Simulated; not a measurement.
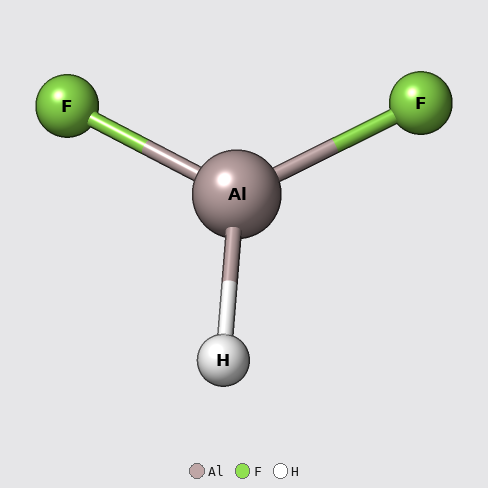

Harmonic vibrations computed with RKS PBE0-D4/def2-TZVP at a stationary point of the same level.

> How many imaginary frequencies does it have?

A minimum: no imaginary frequency, and the lowest mode lies at 261 cm⁻¹.

> How many vibrational modes are there, and where do they lie?

6 modes: 261, 491, 651, 783, 932, 2032 cm⁻¹.

Cost: the PBE0-D4/def2-TZVP vibrational analysis behind this (4 atoms in its input) took 9.5 s of wall time on 2 threads (processor not recorded). The program was a development build.
